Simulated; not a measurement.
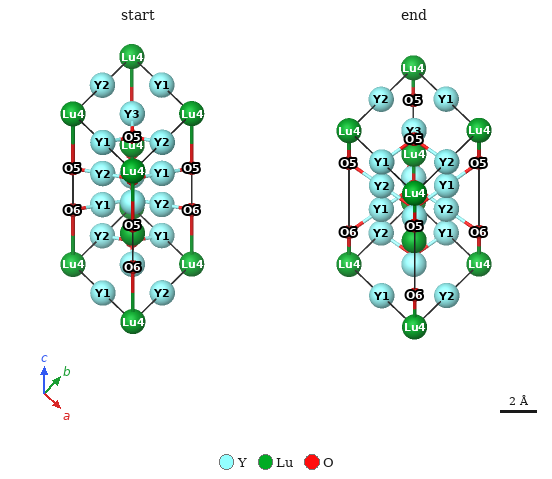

The structure of crystalline Y3LuO2 (a generated structure, set up in R-3m) (coarse preliminary run) before (left) and after (right) a relaxation, at one scale.

A ball-and-stick model of the conventional cell (3 times the calculation's cell), seen from a free direction. Lengths and directions refer to the drawn axes.

All numbers below come from an electronic-structure code, DFT PBE, scalar-relativistic, plane waves, PAW.

Input
```yaml
crystal:
  lattice:
    - [3.33852731, 1.92749964, 3.39727826]
    - [-3.33852731, 1.92749964, 3.39727826]
    - [0.0, -3.85499928, 3.39727826]
  atoms:
    - { symbol: "Y", position: [0.5, 0.5, 0.0] }
    - { symbol: "Y", position: [0.0, 0.5, 0.5] }
    - { symbol: "Y", position: [0.5, 0.0, 0.5] }
    - { symbol: Lu, position: [0.0, 0.0, 0.0] }
    - { symbol: O, position: [0.63816725, 0.63816725, 0.63816725] }
    - { symbol: O, position: [0.36183275, 0.36183275, 0.36183275] }
basis:
  ecutwfc: 420
kpoints:
  mp_grid: { grid: [3, 3, 3] }
hamiltonian:
  xc: pbe
scf:
  occupations: { method: gaussian, width: 0.1 }
  lower_state_search: "off"
output:
  forces: true
  stress: true
  eigenvalues: true
relax:
  adjacent_minimum: "off"
  f_tol: 0.04
  max_steps: 70
  cell: { stress_tol: 0.4 }
```

Run as
```bash
dft run input.yaml --threads 1 --pin off --max-ram 2560MiB --backend cpu --events-out ev --progress --plain --runs-dir out
```

### Summarise the run.

After 11 accepted moves (13 points after the start) the energy has fallen by 4.711 eV per cell of the calculation. The largest force component goes from 1.5 to 0.0066 eV/Å. Pressure: 27.19 GPa at the start and 0.13 GPa at the end. At 2 points the geometry stayed and the basis and grid were re-selected for the new cell (energy shift of 52.1 meV per cell of the calculation at most each time). The largest moves relative to the cell, 1.09 Å, are those of O5 and O6. O6 goes along −c. Y and Lu stay in place. Cell: a = b 6.677 → 7.312 Å (+9.5 %), c 10.192 → 9.054 Å (−11.2 %). Volume +6.5 %. Some distances before and after: Lu4–O5 3.688 → 2.189 Å, Y1–O5 1.949 → 2.268 Å, Y1–Y2 3.339 → 3.656 Å, Y1–Lu4 3.339 → 3.656 Å. Among the angles between lasting bonds that change: Y1–O6–Y2 117.8° → 107.4°. The space group stays R-3m (No. 166).

Limits of the set-up: the k-point mesh may be coarse for a cell with partly filled bands.

Run time: the PBE cell relaxation behind this (6 atoms in its input) needed 26 s on one thread of Intel Xeon Gold 6455B (Sapphire Rapids), with a peak memory of 0.45 GiB. The host was shared, and the program was a development build.
